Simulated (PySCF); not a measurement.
**Run report: CH8O5Si3, geometry relaxation**

The run: geometry relaxation of CH8O5Si3, SMILES CO[Si]1(O)O[SiH2]O[SiH2]O1. Method and program: PBE0-D3(BJ)/def2-SVP geometry optimisation, gas phase (PySCF 2.14.0).

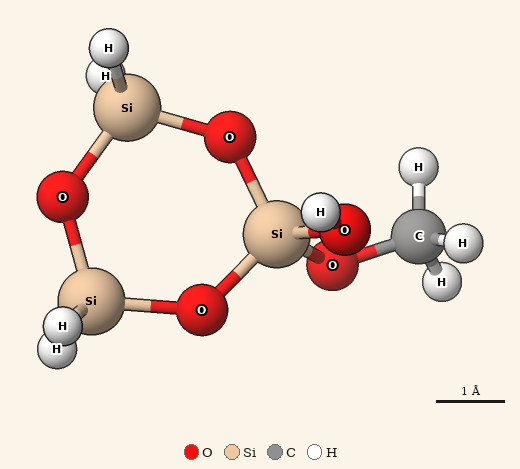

The input geometry (ball-and-stick view, seen at a tilt). Bond lengths as drawn: C–H 1.08 to 1.10 Å, C–O 1.39 Å, H–O 0.97 Å, H–Si 1.44 to 1.47 Å and O–Si 1.59 to 1.66 Å.

The input:
```
{"job": {"xc": "PBE0", "basis": "def2-SVP", "d3": "d3bj", "grid": 2, "kind": "geom", "shake": 0.01}, "charge": 0, "multiplicity": 1}
O     -0.785924    -0.844123    -1.032172
Si    -2.359247    -0.350195    -0.953688
O     -2.583150     0.551847     0.377135
Si    -1.462961     1.087521     1.486009
O     -0.042654     0.448241     1.147120
Si     0.448453    -0.481564    -0.079288
O      1.104725    -1.843081     0.538625
O      1.538680     0.256610    -1.021075
C      2.896672     0.369388    -0.743749
H     -2.624841     0.500979    -2.088697
H     -3.145291    -1.559174    -0.741641
H     -1.387865     2.529581     1.359458
H     -1.932550     0.528035     2.757089
H      0.564434    -2.396794     1.123359
H      3.370003     0.694584    -1.681907
H      3.079728     1.098070     0.044059
H      3.312273    -0.590124    -0.470547
```

The first line tells a small driver script what to run in PySCF; the rest is the geometry in Å.

Machine: 1 CPU thread, shared host.

Command:
```bash
OMP_NUM_THREADS=1 python <driver script> task.json out
```

The program's output:
```
step   0  E = -1286.46515871  max force = 0.044093
step   1  E = -1286.48030932  max force = 0.006216
step   2  E = -1286.48054425  max force = 0.002041
step   3  E = -1286.48063857  max force = 0.001675
step   4  E = -1286.48073344  max force = 0.002952
step   5  E = -1286.48089559  max force = 0.004767
step   6  E = -1286.48100395  max force = 0.003451
step   7  E = -1286.48107391  max force = 0.000615
step   8  E = -1286.48109225  max force = 0.000734
step   9  E = -1286.48110561  max force = 0.001114
step  10  E = -1286.48111796  max force = 0.001114
step  11  E = -1286.48112406  max force = 0.000619
step  12  E = -1286.48112775  max force = 0.000449
optimisation converged
```

Trajectory as extended XYZ (Å, eV, eV/Å), 13 frames, from step=0 to step=12:
```
17
Properties=species:S:1:pos:R:3:forces:R:3 step=0 energy=-35006.50003
O    -0.7859   -0.8441   -1.0322   -1.0142  -0.1417  -0.6570
Si   -2.3592   -0.3502   -0.9537   -0.0440  -0.6191  -0.2650
O    -2.5831    0.5518    0.3771    0.1283   0.7081   0.8608
Si   -1.4630    1.0875    1.4860   -2.2674   0.3680   0.4404
O    -0.0427    0.4482    1.1471    1.4475  -0.0388   0.3580
Si    0.4485   -0.4816   -0.0793    1.5781  -0.9724  -0.3300
O     1.1047   -1.8431    0.5386    0.1300  -0.6183   0.4276
O     1.5387    0.2566   -1.0211   -0.2699   0.0877  -0.0337
C     2.8967    0.3694   -0.7438   -0.0796   0.3082  -0.8573
H    -2.6248    0.5010   -2.0887   -0.3510   0.2197  -0.8491
H    -3.1453   -1.5592   -0.7416   -0.5078  -0.4394  -0.3445
H    -1.3879    2.5296    1.3595    0.0206   0.7511   0.2157
H    -1.9325    0.5280    2.7571   -0.0275   0.1888   0.5550
H     0.5644   -2.3968    1.1234    0.3109   0.3447  -0.3243
H     3.3700    0.6946   -1.6819    0.2901   0.1319   0.1566
H     3.0797    1.0981    0.0441    0.2413   0.3346   0.3296
H     3.3123   -0.5901   -0.4706    0.4145  -0.6131   0.3171
17
Properties=species:S:1:pos:R:3:forces:R:3 step=1 energy=-35006.91230
O    -0.8398   -0.8492   -1.0246   -0.1286  -0.0176   0.0083
Si   -2.4361   -0.3699   -0.9762    0.3197   0.0507   0.3095
O    -2.6164    0.5658    0.3918    0.0056   0.0120  -0.0373
Si   -1.5256    1.1170    1.5253   -0.1477  -0.1967  -0.2122
O    -0.0596    0.4413    1.1470    0.1348  -0.0421   0.0593
Si    0.4779   -0.5203   -0.0910   -0.0315   0.0768  -0.0801
O     1.1900   -1.8720    0.5066    0.0864   0.0540  -0.1124
O     1.5853    0.2345   -1.0197   -0.0216   0.0072   0.0360
C     2.9571    0.3659   -0.7494   -0.0604  -0.0440  -0.0322
H    -2.7467    0.4377   -2.1756   -0.0632   0.0229  -0.0990
H    -3.2916   -1.5756   -0.8548   -0.0571  -0.0090  -0.0490
H    -1.4328    2.5931    1.4510   -0.0015   0.0855   0.0352
H    -1.9547    0.6436    2.8660    0.0115   0.0467   0.0367
H     0.6786   -2.4285    1.0941   -0.0763  -0.0878   0.1175
H     3.4568    0.7111   -1.6653    0.0246   0.0491  -0.0110
H     3.1431    1.1030    0.0512    0.0049  -0.0094  -0.0156
H     3.4054   -0.5975   -0.4560    0.0005   0.0017   0.0462
17
Properties=species:S:1:pos:R:3:forces:R:3 step=2 energy=-35006.91870
O    -0.8450   -0.8609   -1.0204   -0.0665  -0.0337   0.0240
Si   -2.4328   -0.3671   -0.9687    0.1049   0.0215   0.0475
O    -2.6120    0.5739    0.3919    0.0015   0.0099  -0.0106
Si   -1.5156    1.1126    1.5211   -0.0449  -0.0172  -0.0627
O    -0.0505    0.4281    1.1482    0.0479  -0.0441   0.0565
Si    0.4772   -0.5330   -0.0941    0.0125   0.0402  -0.0290
O     1.1934   -1.8857    0.4983   -0.0123  -0.0207  -0.0243
O     1.5772    0.2267   -1.0259   -0.0033  -0.0050  -0.0186
C     2.9461    0.3720   -0.7515   -0.0187  -0.0039   0.0015
H    -2.7440    0.4355   -2.1782   -0.0204  -0.0067  -0.0072
H    -3.3076   -1.5620   -0.8538   -0.0151   0.0043  -0.0196
H    -1.4103    2.5925    1.4517   -0.0055   0.0055   0.0123
H    -1.9446    0.6553    2.8683    0.0071   0.0158   0.0090
H     0.6873   -2.4414    1.0963    0.0112   0.0180   0.0094
H     3.4512    0.7178   -1.6656   -0.0064   0.0045   0.0027
H     3.1192    1.1185    0.0426    0.0099   0.0082   0.0019
H     3.4016   -0.5826   -0.4397   -0.0019   0.0035   0.0073
17
Properties=species:S:1:pos:R:3:forces:R:3 step=3 energy=-35006.92126
O    -0.8529   -0.8787   -1.0126    0.0010  -0.0453   0.0347
Si   -2.4306   -0.3631   -0.9628   -0.0462   0.0020  -0.0861
O    -2.6022    0.5863    0.3906    0.0064   0.0123   0.0075
Si   -1.5002    1.1089    1.5193    0.0162   0.0616   0.0272
O    -0.0397    0.4071    1.1538   -0.0154  -0.0478   0.0431
Si    0.4760   -0.5515   -0.0958    0.0252   0.0258   0.0006
O     1.1973   -1.9056    0.4873   -0.0267  -0.0208  -0.0135
O     1.5658    0.2135   -1.0341   -0.0012  -0.0074  -0.0351
C     2.9303    0.3829   -0.7541    0.0085   0.0259   0.0161
H    -2.7364    0.4338   -2.1797    0.0062  -0.0032   0.0248
H    -3.3282   -1.5422   -0.8509    0.0101   0.0010   0.0043
H    -1.3767    2.5890    1.4542   -0.0034  -0.0182  -0.0080
H    -1.9351    0.6659    2.8697    0.0034  -0.0076  -0.0036
H     0.7007   -2.4556    1.0990    0.0217   0.0308  -0.0052
H     3.4362    0.7202   -1.6709   -0.0009  -0.0130   0.0012
H     3.0892    1.1475    0.0261   -0.0051   0.0043   0.0016
H     3.3972   -0.5582   -0.4186    0.0002  -0.0003  -0.0097
17
Properties=species:S:1:pos:R:3:forces:R:3 step=4 energy=-35006.92384
O    -0.8658   -0.9085   -0.9990    0.0589  -0.0544   0.0366
Si   -2.4290   -0.3568   -0.9570   -0.1516  -0.0011  -0.1518
O    -2.5831    0.6068    0.3875    0.0122   0.0130   0.0157
Si   -1.4745    1.1042    1.5196    0.0556   0.0958   0.0794
O    -0.0253    0.3706    1.1645   -0.0623  -0.0467   0.0241
Si    0.4736   -0.5820   -0.0972    0.0218   0.0191   0.0157
O     1.2034   -1.9374    0.4708   -0.0259  -0.0201  -0.0038
O     1.5471    0.1909   -1.0477    0.0010  -0.0102  -0.0487
C     2.9037    0.4024   -0.7592    0.0197   0.0474   0.0359
H    -2.7199    0.4348   -2.1821    0.0259   0.0038   0.0406
H    -3.3583   -1.5116   -0.8438    0.0284  -0.0036   0.0221
H    -1.3193    2.5820    1.4571   -0.0011  -0.0280  -0.0219
H    -1.9226    0.6771    2.8710    0.0006  -0.0228  -0.0120
H     0.7239   -2.4766    1.1057    0.0245   0.0354  -0.0119
H     3.4129    0.7230   -1.6803   -0.0031  -0.0224  -0.0006
H     3.0346    1.1962   -0.0030   -0.0084  -0.0006  -0.0004
H     3.3893   -0.5147   -0.3862    0.0039  -0.0046  -0.0192
17
Properties=species:S:1:pos:R:3:forces:R:3 step=5 energy=-35006.92826
O    -0.8964   -0.9814   -0.9653    0.1187  -0.0738   0.0215
Si   -2.4241   -0.3426   -0.9480   -0.2451   0.0201  -0.1767
O    -2.5303    0.6553    0.3761    0.0137   0.0105   0.0156
Si   -1.4106    1.0930    1.5208    0.0948   0.1000   0.1177
O     0.0036    0.2783    1.1909   -0.1107  -0.0246  -0.0117
Si    0.4665   -0.6563   -0.0990    0.0053   0.0066   0.0325
O     1.2182   -2.0126    0.4340   -0.0115  -0.0189   0.0107
O     1.5014    0.1360   -1.0770    0.0031  -0.0004  -0.0474
C     2.8330    0.4522   -0.7686    0.0245   0.0611   0.0402
H    -2.6701    0.4396   -2.1894    0.0463   0.0104   0.0489
H    -3.4215   -1.4383   -0.8247    0.0453  -0.0123   0.0409
H    -1.1751    2.5606    1.4581    0.0011  -0.0324  -0.0334
H    -1.8943    0.7004    2.8705   -0.0042  -0.0349  -0.0192
H     0.7858   -2.5236    1.1237    0.0192   0.0326  -0.0157
H     3.3518    0.7349   -1.6966    0.0016  -0.0250   0.0006
H     2.8911    1.3068   -0.0714   -0.0112  -0.0105  -0.0007
H     3.3616   -0.4022   -0.3135    0.0092  -0.0084  -0.0238
17
Properties=species:S:1:pos:R:3:forces:R:3 step=6 energy=-35006.93121
O    -0.9154   -1.0308   -0.9437    0.0938  -0.0660   0.0007
Si   -2.4199   -0.3353   -0.9460   -0.1775   0.0323  -0.0988
O    -2.4918    0.6854    0.3647    0.0056   0.0045   0.0033
Si   -1.3692    1.0857    1.5208    0.0756   0.0513   0.0809
O     0.0159    0.2158    1.2070   -0.0890  -0.0006  -0.0177
Si    0.4608   -0.7041   -0.0999   -0.0050   0.0023   0.0273
O     1.2302   -2.0578    0.4117    0.0039  -0.0130   0.0073
O     1.4708    0.1041   -1.0929    0.0007   0.0115  -0.0308
C     2.7821    0.4872   -0.7711    0.0163   0.0350   0.0258
H    -2.6301    0.4417   -2.1960    0.0359   0.0086   0.0296
H    -3.4540   -1.3941   -0.8094    0.0339  -0.0125   0.0310
H    -1.0785    2.5424    1.4526    0.0004  -0.0192  -0.0240
H    -1.8790    0.7129    2.8663   -0.0045  -0.0243  -0.0139
H     0.8335   -2.5483    1.1366    0.0076   0.0183  -0.0063
H     3.3088    0.7543   -1.6991    0.0001  -0.0125   0.0001
H     2.7900    1.3685   -0.1060   -0.0056  -0.0097   0.0011
H     3.3366   -0.3273   -0.2751    0.0077  -0.0061  -0.0156
17
Properties=species:S:1:pos:R:3:forces:R:3 step=7 energy=-35006.93311
O    -0.9214   -1.0540   -0.9363    0.0303  -0.0274  -0.0104
Si   -2.4193   -0.3361   -0.9478   -0.0316   0.0205   0.0108
O    -2.4774    0.6946    0.3577   -0.0051  -0.0036  -0.0149
Si   -1.3567    1.0822    1.5214    0.0248  -0.0043   0.0105
O     0.0138    0.1899    1.2130   -0.0314   0.0018  -0.0022
Si    0.4579   -0.7207   -0.1004   -0.0111   0.0096   0.0062
O     1.2413   -2.0690    0.4036    0.0107  -0.0039  -0.0048
O     1.4561    0.1000   -1.0971   -0.0012   0.0116  -0.0056
C     2.7606    0.5039   -0.7706    0.0073  -0.0055   0.0007
H    -2.6092    0.4404   -2.1992    0.0073   0.0036   0.0007
H    -3.4602   -1.3853   -0.7990    0.0069  -0.0056   0.0056
H    -1.0436    2.5329    1.4464   -0.0015   0.0005  -0.0032
H    -1.8802    0.7128    2.8620   -0.0008  -0.0033  -0.0011
H     0.8628   -2.5493    1.1444   -0.0009   0.0025   0.0077
H     3.2858    0.7785   -1.6972   -0.0023   0.0063  -0.0005
H     2.7527    1.3831   -0.1032   -0.0006  -0.0017   0.0034
H     3.3277   -0.3037   -0.2772   -0.0008  -0.0011  -0.0027
17
Properties=species:S:1:pos:R:3:forces:R:3 step=8 energy=-35006.93361
O    -0.9172   -1.0538   -0.9388   -0.0041  -0.0025  -0.0060
Si   -2.4198   -0.3417   -0.9496    0.0296   0.0058   0.0377
O    -2.4832    0.6884    0.3563   -0.0052  -0.0041  -0.0154
Si   -1.3656    1.0810    1.5220   -0.0026  -0.0156  -0.0165
O     0.0068    0.1937    1.2129   -0.0018  -0.0070   0.0058
Si    0.4586   -0.7138   -0.0999   -0.0057   0.0128  -0.0048
O     1.2487   -2.0579    0.4057    0.0064  -0.0010  -0.0073
O     1.4554    0.1124   -1.0939   -0.0039   0.0052   0.0028
C     2.7645    0.5045   -0.7702    0.0031  -0.0155  -0.0063
H    -2.6092    0.4362   -2.1997   -0.0060  -0.0006  -0.0081
H    -3.4523   -1.3983   -0.7983   -0.0046  -0.0012  -0.0059
H    -1.0579    2.5324    1.4456   -0.0028   0.0052   0.0052
H    -1.8900    0.7065    2.8608    0.0012   0.0045   0.0037
H     0.8714   -2.5385    1.1469   -0.0002  -0.0010   0.0093
H     3.2823    0.7969   -1.6954   -0.0033   0.0109   0.0005
H     2.7659    1.3687   -0.0835    0.0022   0.0018   0.0036
H     3.3324   -0.3164   -0.3002   -0.0024   0.0021   0.0015
17
Properties=species:S:1:pos:R:3:forces:R:3 step=9 energy=-35006.93397
O    -0.9106   -1.0546   -0.9406   -0.0296   0.0159  -0.0003
Si   -2.4185   -0.3510   -0.9520    0.0573  -0.0090   0.0344
O    -2.4908    0.6789    0.3532   -0.0005  -0.0004  -0.0059
Si   -1.3783    1.0772    1.5224   -0.0231  -0.0141  -0.0274
O    -0.0019    0.1968    1.2149    0.0193  -0.0126   0.0106
Si    0.4602   -0.7049   -0.0981    0.0052   0.0093  -0.0095
O     1.2607   -2.0430    0.4082   -0.0015   0.0008  -0.0060
O     1.4536    0.1300   -1.0887   -0.0043   0.0000   0.0092
C     2.7682    0.5078   -0.7700   -0.0002  -0.0138  -0.0099
H    -2.6093    0.4265   -2.2021   -0.0126  -0.0045  -0.0098
H    -3.4425   -1.4157   -0.8006   -0.0097   0.0016  -0.0112
H    -1.0783    2.5302    1.4467   -0.0032   0.0047   0.0078
H    -1.9042    0.6985    2.8593    0.0020   0.0065   0.0048
H     0.8871   -2.5243    1.1509    0.0026  -0.0014   0.0061
H     3.2747    0.8269   -1.6927   -0.0025   0.0104   0.0014
H     2.7822    1.3503   -0.0570    0.0028   0.0029   0.0030
H     3.3384   -0.3295   -0.3331   -0.0021   0.0036   0.0027
17
Properties=species:S:1:pos:R:3:forces:R:3 step=10 energy=-35006.93431
O    -0.9004   -1.0594   -0.9405   -0.0437   0.0287   0.0053
Si   -2.4141   -0.3673   -0.9560    0.0573  -0.0238   0.0096
O    -2.4999    0.6639    0.3467    0.0064   0.0059   0.0094
Si   -1.3962    1.0679    1.5226   -0.0370  -0.0044  -0.0256
O    -0.0138    0.1956    1.2216    0.0335  -0.0130   0.0128
Si    0.4637   -0.6946   -0.0938    0.0172   0.0007  -0.0098
O     1.2818   -2.0230    0.4103   -0.0115   0.0030  -0.0030
O     1.4479    0.1569   -1.0797   -0.0014  -0.0058   0.0143
C     2.7693    0.5190   -0.7703   -0.0045  -0.0037  -0.0096
H    -2.6071    0.4069   -2.2080   -0.0133  -0.0066  -0.0063
H    -3.4293   -1.4408   -0.8067   -0.0095   0.0030  -0.0108
H    -1.1055    2.5232    1.4499   -0.0021   0.0012   0.0058
H    -1.9267    0.6859    2.8568    0.0019   0.0037   0.0034
H     0.9185   -2.5047    1.1580    0.0057  -0.0007  -0.0002
H     3.2570    0.8811   -1.6872   -0.0010   0.0056   0.0015
H     2.7995    1.3277   -0.0194    0.0018   0.0025   0.0015
H     3.3460   -0.3382   -0.3837    0.0000   0.0038   0.0018
17
Properties=species:S:1:pos:R:3:forces:R:3 step=11 energy=-35006.93447
O    -0.8915   -1.0659   -0.9381   -0.0317   0.0255   0.0059
Si   -2.4087   -0.3832   -0.9598    0.0286  -0.0259  -0.0148
O    -2.5052    0.6501    0.3401    0.0090   0.0089   0.0168
Si   -1.4099    1.0568    1.5228   -0.0318   0.0048  -0.0118
O    -0.0222    0.1893    1.2304    0.0289  -0.0074   0.0095
Si    0.4675   -0.6886   -0.0887    0.0175  -0.0052  -0.0059
O     1.3014   -2.0092    0.4102   -0.0142   0.0035  -0.0003
O     1.4413    0.1790   -1.0709    0.0039  -0.0090   0.0142
C     2.7664    0.5353   -0.7706   -0.0073   0.0072  -0.0061
H    -2.6041    0.3863   -2.2146   -0.0073  -0.0048  -0.0004
H    -3.4193   -1.4618   -0.8138   -0.0040   0.0019  -0.0047
H    -1.1249    2.5135    1.4538   -0.0003  -0.0023   0.0012
H    -1.9462    0.6732    2.8543    0.0009  -0.0014   0.0006
H     0.9501   -2.4911    1.1637    0.0060   0.0001  -0.0046
H     3.2368    0.9331   -1.6818    0.0006   0.0004   0.0006
H     2.8072    1.3165    0.0085   -0.0002   0.0014   0.0001
H     3.3520   -0.3330   -0.4246    0.0013   0.0023  -0.0003
17
Properties=species:S:1:pos:R:3:forces:R:3 step=12 energy=-35006.93457
O    -0.8852   -1.0712   -0.9357   -0.0055   0.0126   0.0022
Si   -2.4043   -0.3956   -0.9628   -0.0051  -0.0160  -0.0231
O    -2.5071    0.6391    0.3355    0.0063   0.0069   0.0129
Si   -1.4178    1.0463    1.5230   -0.0142   0.0076   0.0035
O    -0.0258    0.1816    1.2381    0.0129  -0.0003   0.0025
Si    0.4711   -0.6869   -0.0848    0.0069  -0.0056  -0.0011
O     1.3146   -2.0033    0.4083   -0.0086   0.0022   0.0012
O     1.4366    0.1924   -1.0643    0.0071  -0.0085   0.0088
C     2.7621    0.5525   -0.7704   -0.0076   0.0119  -0.0013
H    -2.6023    0.3702   -2.2198    0.0002  -0.0012   0.0036
H    -3.4127   -1.4769   -0.8196    0.0020  -0.0003   0.0020
H    -1.1356    2.5038    1.4570    0.0008  -0.0037  -0.0022
H    -1.9585    0.6618    2.8525   -0.0002  -0.0048  -0.0015
H     0.9727   -2.4859    1.1655    0.0036   0.0004  -0.0052
H     3.2205    0.9706   -1.6784    0.0012  -0.0024  -0.0003
H     2.8055    1.3196    0.0226   -0.0016   0.0007  -0.0006
H     3.3568   -0.3178   -0.4459    0.0017   0.0006  -0.0014
```

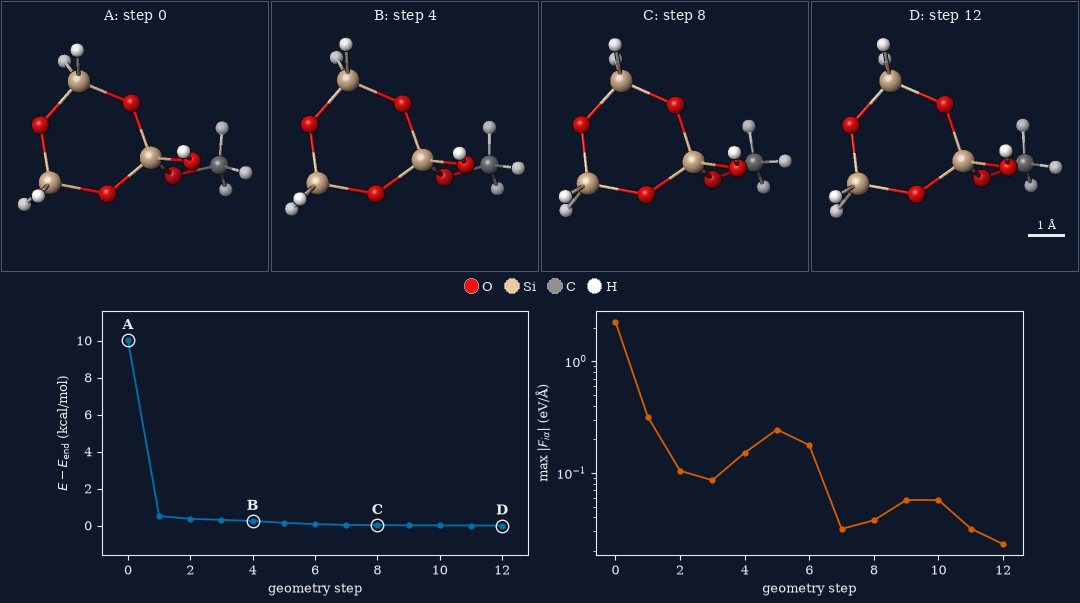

Frames of the relaxation (ball-and-stick view, seen at a tilt) above the curves, on which the letters mark them (steps are counted from 0).

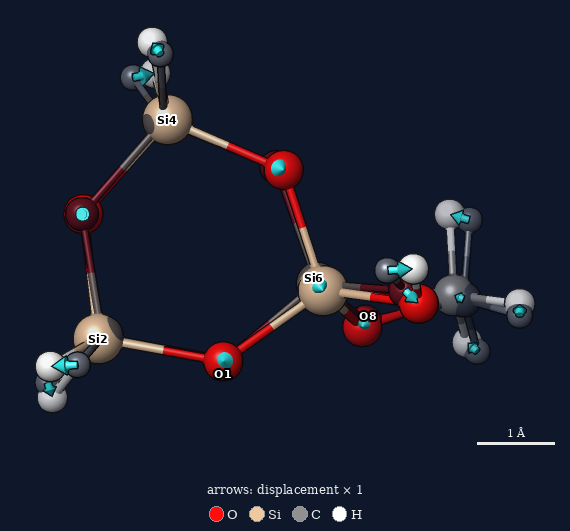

Start (faint) and end (solid) with the displacements as teal arrows, at true length (ball-and-stick view, seen at a tilt). The two geometries are laid on each other by the best rigid fit. H11 moves most after the best rigid fit: 0.37 Å. Largest moves by element: H 0.37 Å, O 0.27 Å, Si 0.22 Å, C 0.14 Å. Among the contacts that change: Si4–O5 1.594 → 1.663 Å, O1–Si6 1.601 → 1.647 Å, O5–Si6 1.615 → 1.659 Å, Si2–H10 1.443 → 1.485 Å. Among the angles that change: H10–Si2–H11 120.3° → 111.5°, H12–Si4–H13 118.2° → 111.3°, O3–Si4–H13 103.8° → 109.7°. After 12 geometry steps the energy has fallen by 10.0 kcal/mol. Largest force component: 2.3 eV/Å at the start, 0.023 eV/Å at the end. (Atoms are counted from 1 in the order of the input.)

Results in brief:

- outcome: converged
- total energy: −1286.481128 hartree
- dipole moment: 1.54 D
- point group: C1
- wall time: 5.3 min
- peak memory: 1 GiB

Hardware: one thread of Arm Neoverse V1. The machine was shared with other jobs.
